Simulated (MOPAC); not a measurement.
# PM6 run of BSiCl3F2 (SMILES FB(F)[Si](Cl)(Cl)Cl)

What is the vertical ionisation energy of BSiCl3F2 at PM6? 

The results are computed with MOPAC 23.2.5.

2 further runs of the same task are left out: 2 set aside as unsound or not needed.

**1. The system as given**

The species is BSiCl3F2 (7 atoms), meant as a singlet with charge 0. As SMILES, `FB(F)[Si](Cl)(Cl)Cl`. The shape was relaxed beforehand at PM6.

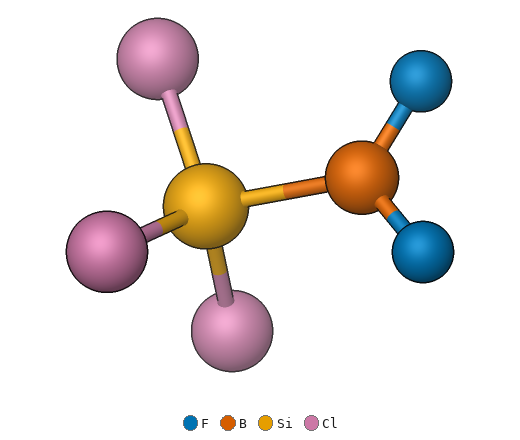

The structure, seen from a chosen angle (fluorine blue, boron orange, silicon amber, chlorine pink).

**2. Vibrational wavenumbers at PM6**

File calc.mop:

```
PM6 THERMO FORCE AUX(PRECISION=6) THREADS=1
PM6 frequencies

F      1.476414 1    -1.527920 1     0.651955 1
B      0.262221 1    -1.010772 1     0.507194 1
F     -0.608369 1    -1.847195 1     1.059487 1
Si    -0.184398 1     0.749746 1    -0.402850 1
Cl     1.567220 1     1.565822 1    -0.938566 1
Cl    -1.150188 1     1.820454 1     0.993050 1
Cl    -1.322959 1     0.230803 1    -1.972231 1
```

Run with:

```console
$ mopac calc.mop
```

calc.out:

```text
MOPAC v23.2.5
PM6 CALCULATION RESULTS
[...]
           Empirical Formula: F2 B Si Cl3  =     7 atoms
      MOLECULAR POINT GROUP   :   Cs
[...]
 DIPOLE           X         Y         Z       TOTAL
 POINT-CHG.     1.387    -2.003     0.009     2.436
 HYBRID        -0.214     0.346    -0.005     0.407
 SUM            1.173    -1.657     0.004     2.030
          GRADIENT NORM =   0.03999
[...]
          ZERO POINT ENERGY       8.865 KCAL/MOL
[...]
 FREQUENCY             6.99         B 2 -- F 3         +41.8% (928.9%)      0.0%
[...]
 FREQUENCY            55.69         B 2 -- F 3         +24.1% (193.6%)      0.2%
[...]
 FREQUENCY           592.74         Si4 -- Cl5         +34.1% ( 91.0%)     98.0%
[...]
 FREQUENCY           594.03         Si4 -- Cl7         +29.3% ( 83.4%)     87.9%
[...]
 FREQUENCY          1246.58         F 1 -- B 2         +35.1% ( 84.4%)     65.5%
[...]
 FREQUENCY          1302.68         B 2 -- F 3         +36.3% ( 87.2%)     83.2%
[...]
   TEMP. (K)   PARTITION FUNCTION   H.O.F.    ENTHALPY  HEAT CAPACITY ENTROPY
                                   KCAL/MOL   CAL/MOLE    CAL/K/MOL  CAL/K/MOL
 298.00  VIB.     0.1605D+05                  4164.5601    21.5031    33.2180
         ROT.     0.9097D+06                   888.2803     2.9808    30.2470
         INT.     0.1460D+11                  5052.8404    24.4839    63.4650
         TRA.     0.2398D+28                  1480.4672     4.9680    41.5212
         TOT.                     -260.105    6533.3076    29.4519   104.9862
 200.00  VIB.     0.1305D+04                  2215.8465    17.9717    25.3352
         ROT.     0.5002D+06                   596.1613     2.9808    29.0583
[...]
           FORCE CONSTANT IN CARTESIAN COORDINATES (Millidynes/A)
    ATOM   CHEMICAL       X               Y               Z
   NUMBER   SYMBOL  FORCE CONSTANT  FORCE CONSTANT  FORCE CONSTANT
      1       F        6.817452        0.641197        0.106237
      2       B        7.327296        7.101358        1.053855
      3       F        1.404498        6.070480        0.109456
      4      Si        3.624624        3.415106        3.927082
      5      Cl        1.063592        1.599548        0.146209
      6      Cl        0.789003        0.118824        1.838838
      7      Cl        0.798635        0.115509        1.832520
[...]
 * JOB ENDED NORMALLY *
[...]
```

Run time: 0.58 s. Hardware: 1 thread of Arm Neoverse N1, shared host.

**3. The doublet cation: a single-point energy at PM6**

File run.mop:

```
PM6 UHF 1SCF DOUBLET DISP CHARGE=1 AUX(PRECISION=6) T=10M THREADS=1
PM6 energy

F      1.476414 +1    -1.527920 +1     0.651955 +1
B      0.262221 +1    -1.010772 +1     0.507194 +1
F     -0.608369 +1    -1.847195 +1     1.059487 +1
Si    -0.184398 +1     0.749746 +1    -0.402850 +1
Cl     1.567220 +1     1.565822 +1    -0.938566 +1
Cl    -1.150188 +1     1.820454 +1     0.993050 +1
Cl    -1.322959 +1     0.230803 +1    -1.972231 +1
```

Run with:

```console
$ mopac run.mop
```

run.out:

```text
MOPAC v23.2.5
PM6 CALCULATION RESULTS
[...]
           Empirical Formula: F2 B Si Cl3  =     7 atoms
      MOLECULAR POINT GROUP   :   Cs
[...]
     SCF FIELD WAS ACHIEVED
[...]
                              SUM =        -27.26377 KCAL/MOL = FINAL HEAT OF FORMATION
          TOTAL ENERGY            =      -1830.18493 EV
          ELECTRONIC ENERGY       =      -5025.73615 EV
          CORE-CORE REPULSION     =       3195.55122 EV
          COSMO AREA              =        158.95 SQUARE ANGSTROMS
          COSMO VOLUME            =        158.04 CUBIC ANGSTROMS
          IONIZATION POTENTIAL    =         15.993223 EV
          ALPHA SOMO LUMO (EV)    =        -15.993 -6.586
          BETA  SOMO LUMO (EV)    =        -16.242 -9.887
          NO. OF ALPHA ELECTRONS  =         21
          NO. OF BETA  ELECTRONS  =         20
          MOLECULAR WEIGHT        =        183.2513         POINT GROUP:  Cs
[...]
                             CARTESIAN COORDINATES
   1    F        1.476414000    -1.527920000     0.651955000
   2    B        0.262221000    -1.010772000     0.507194000
   3    F       -0.608369000    -1.847195000     1.059487000
   4   Si       -0.184398000     0.749746000    -0.402850000
   5   Cl        1.567220000     1.565822000    -0.938566000
   6   Cl       -1.150188000     1.820454000     0.993050000
   7   Cl       -1.322959000     0.230803000    -1.972231000
           Empirical Formula: F2 B Si Cl3  =     7 atoms
      MOLECULAR POINT GROUP   :   Cs
[...]
              NET ATOMIC CHARGES AND DIPOLE CONTRIBUTIONS
  ATOM NO.   TYPE          CHARGE      No. of ELECS.   s-Pop       p-Pop       d-Pop
    1          F          -0.190661        7.1907     1.95158     5.23908
    2          B           0.685665        2.3143     1.02417     1.29017
    3          F          -0.190922        7.1909     1.95156     5.23937
    4         Si           0.720660        3.2793     1.05213     1.35652     0.87069
    5         Cl          -0.006415        7.0064     1.99442     5.00912     0.00287
    6         Cl          -0.009060        7.0091     1.99447     5.01176     0.00283
    7         Cl          -0.009267        7.0093     1.99448     5.01196     0.00283
 DIPOLE           X         Y         Z       TOTAL
 POINT-CHG.    -0.037     0.276    -0.137     0.310
 HYBRID         0.038    -0.257     0.132     0.291
 SUM            0.001     0.019    -0.004     0.019
[...]
                    (S**2)  =    0.754047
[...]
 * JOB ENDED NORMALLY *
[...]
```

Run time: 0.06 s. Hardware: 1 thread of Arm Neoverse N1, shared host.

**4. What came out**

At PM6:

| quantity | value |
| --- | --- |
| run 2, PM6: heat of formation | -260.1 kcal/mol |
| run 2, PM6: lowest harmonic wavenumber | 7 cm⁻¹ |
| run 2, PM6: highest harmonic wavenumber | 1303 cm⁻¹ |
| run 2, PM6: zero-point energy | 37.1 kJ/mol |
| doublet cation: total energy | -67.25806 Eh |
| doublet cation: HOMO energy (over α and β) | -15.99 eV |
| doublet cation: LUMO energy (over α and β) | -9.89 eV |
| doublet cation: heat of formation | -27.3 kcal/mol |
| doublet cation: ⟨S²⟩ | 0.754 |
| vertical ionisation energy (to the doublet cation) | 10.097 eV |

**Reading.** The vertical ionisation energy comes to 10.10 eV (974 kJ/mol). All 15 modes (run 2, PM6) are real, though the softest (7 cm⁻¹) is within numerical noise.
